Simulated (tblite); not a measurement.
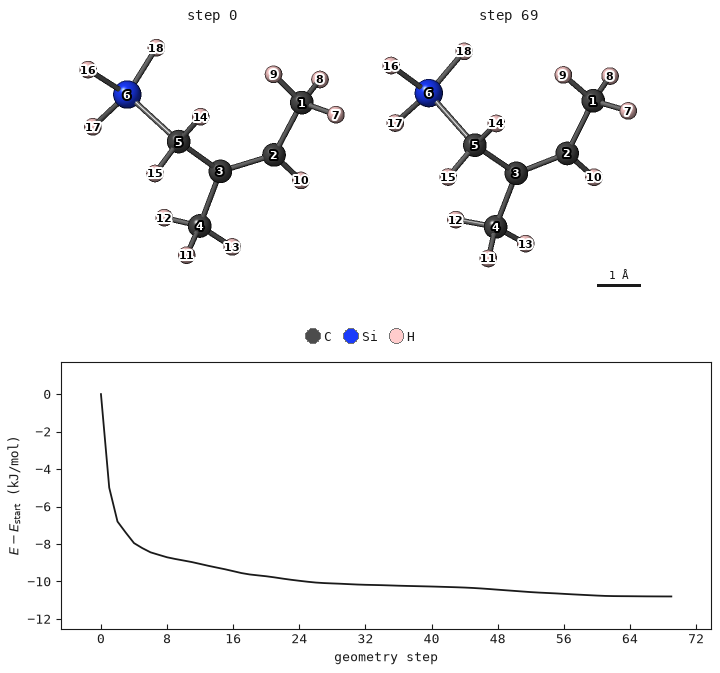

First and last geometry of a relaxation of C5H12Si, with the history of the run. The picture is a ball-and-stick view, seen at a tilt.

Computed with GFN2-xTB geometry optimisation, gas phase (tblite 0.8.0). 

### Read the history and describe the run.

It converged. H18 moves most after the best rigid fit: 0.29 Å. Largest moves by element: H 0.29 Å, Si 0.14 Å, C 0.12 Å. Among the contacts that change: C5–Si6 1.874 → 1.908 Å, Si6–H16 1.499 → 1.466 Å, C2–C3 1.355 → 1.328 Å, C3–C4 1.526 → 1.501 Å. Among the angles between lasting bonds that change: C3–C5–Si6 115.6° → 111.7°, C2–C3–C4 118.8° → 121.1°, C2–C1–H9 114.2° → 112.2°. Over 69 geometry steps the energy falls by 10.8 kJ/mol. Cost: 0.43 s on 1 thread of Arm Neoverse V1, with other jobs on the host.

| step | E − E(0), kJ/mol |
| --- | --- |
| 0 | 0.00 |
| 1 | -4.99 |
| 2 | -6.80 |
| 3 | -7.39 |
| 4 | -7.95 |
| 5 | -8.22 |
| 6 | -8.44 |
| 7 | -8.58 |
| 8 | -8.71 |
| 9 | -8.80 |
| 10 | -8.88 |
| 13 | -9.16 |
| 16 | -9.45 |
| 19 | -9.67 |
| 22 | -9.85 |
| 26 | -10.06 |
| 29 | -10.12 |
| 32 | -10.18 |
| 35 | -10.21 |
| 38 | -10.25 |
| 41 | -10.28 |
| 44 | -10.32 |
| 47 | -10.40 |
| 50 | -10.50 |
| 53 | -10.59 |
| 57 | -10.69 |
| 60 | -10.75 |
| 63 | -10.78 |
| 66 | -10.79 |
| 69 | -10.80 |
